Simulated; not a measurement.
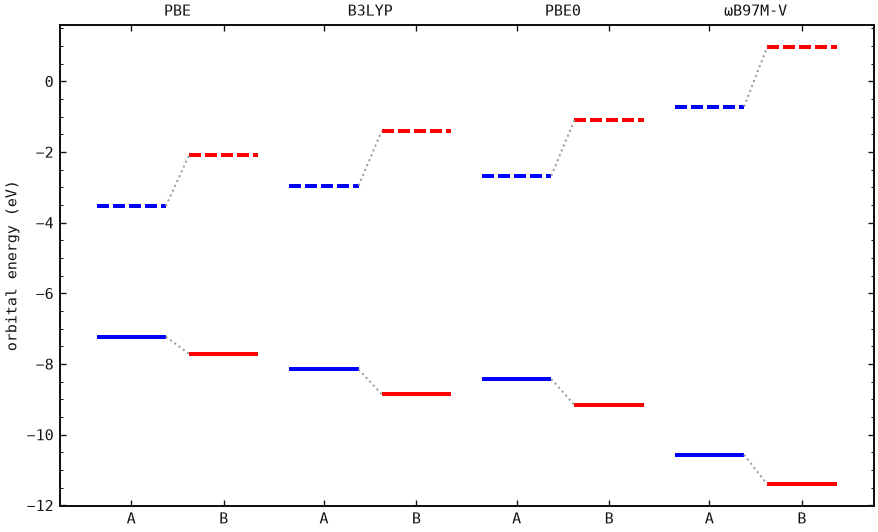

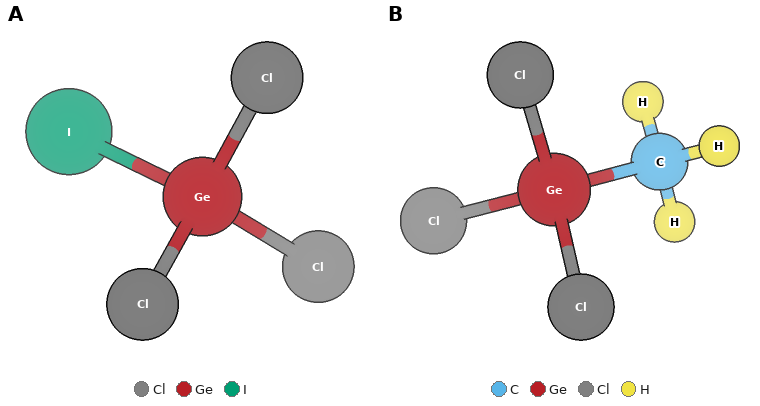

One change: A, GeICl₃ (SMILES [Cl][Ge]([Cl])([Cl])[I]), becomes B, CH₃Cl₃Ge (SMILES [CH3][Ge]([Cl])([Cl])[Cl]). I on Ge is replaced by CH₃. HOMO (solid) and LUMO (dashed) computed in def2-TZVPP at PBE0-D4/def2-TZVP geometries, both minima by their frequencies, gas phase. Empty levels above zero depend strongly on the basis.

What does the change do to HOMO and LUMO?

Answer. PBE: the HOMO falls by 0.49 eV, the LUMO rises by 1.44 eV, and the separation goes from 3.70 to 5.62 eV. B3LYP: the HOMO falls by 0.70 eV, the LUMO rises by 1.55 eV, and the separation goes from 5.20 to 7.45 eV. PBE0: the HOMO falls by 0.74 eV, the LUMO rises by 1.58 eV, and the separation goes from 5.75 to 8.07 eV. ωB97M-V: the HOMO falls by 0.84 eV, the LUMO rises by 1.69 eV, and the separation goes from 9.85 to 12.38 eV.

Do the functionals agree on the effect?

Answer. They agree on the direction for both levels; the HOMO shift lies between −0.84 and −0.49 eV and the LUMO shift between 1.44 and 1.69 eV, while the separations themselves differ by up to 6.8 eV between functionals.

Note: core potentials past krypton; spin-orbit coupling is left out, and with I it can shift these values.
